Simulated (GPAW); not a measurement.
# Property calculation, with input and output: CH₂AlClO

System: CH₂AlClO.
Method: optPBE-vdW/real-space grid, RKS, scalar-relativistic datasets (GPAW 26.7.0).

The geometry comes from this level: GFN2-xTB.

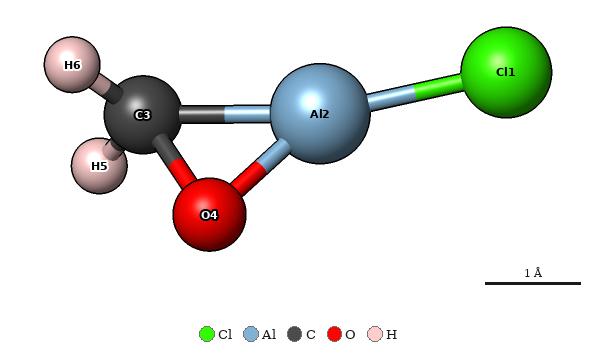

Fig. 1: The input geometry (ball-and-stick view, seen at a tilt; atoms are numbered from 1 in the order of the input). Sticks mark near contacts.

Input (molecule_sp.py):
```python
import numpy as np
from ase import Atoms
from ase.units import Bohr
from gpaw import GPAW
from gpaw.utilities.adjust_cell import adjust_cell

positions_bohr = np.array(
              [[ -3.978818,  -3.982466,   0.886168],
               [ -1.350077,  -1.350984,   0.127575],
               [  1.176600,   1.184367,   0.355892],
               [  0.157093,   0.135021,  -2.225701],
               [  3.193240,   0.812885,   0.441157],
               [  0.801981,   3.201196,   0.414927]])
atoms = Atoms(['Cl', 'Al', 'C', 'O', 'H', 'H'], positions=positions_bohr * Bohr)
adjust_cell(atoms, 4.5, h=0.18)

calc = GPAW(mode='fd',
            h=0.18,
            xc={'name': 'optPBE-vdW', 'backend': 'libvdwxc'},
            occupations={'name': 'fermi-dirac', 'width': 0.01},
            maxiter=120,
            txt='molecule.txt')
atoms.calc = calc

energy = atoms.get_potential_energy()
print(f'Energy: {energy:.5f} eV')
homo, lumo = calc.get_homo_lumo()
print(f'HOMO                    {homo:.3f} eV')
print(f'LUMO: {lumo:.3f} eV')
print(f'Gap = {lumo - homo:.3f} eV')
```

Hardware: 1 thread of AMD EPYC (Zen 3), 189 GiB of memory available, shared host.

Launch command:
```bash
OMP_NUM_THREADS=1 python molecule_sp.py
```

What the program printed:
```
Energy: -51.54127 eV
HOMO                    -5.864 eV
LUMO: -2.472 eV
Gap = 3.392 eV
```

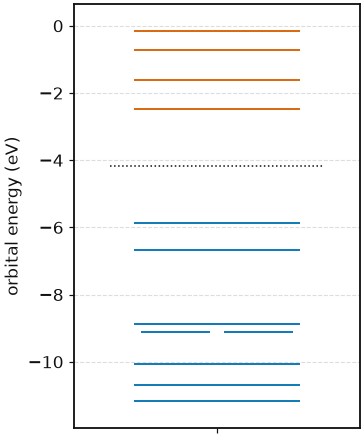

Fig. 2: Orbital energies near the frontier; the dotted line parts filled from empty levels, and levels within 0.02 eV of each other stand side by side. Highest filled −5.86 eV, lowest empty −2.47 eV, 3.39 eV apart.

Summary:

```csv
quantity,value
outcome,converged
energy relative to the program's reference atoms,−51.5413 eV
HOMO,−5.86 eV
LUMO,−2.47 eV
dipole moment,1.99 D
wall time,4.3 min
peak memory,1.3 GiB
```
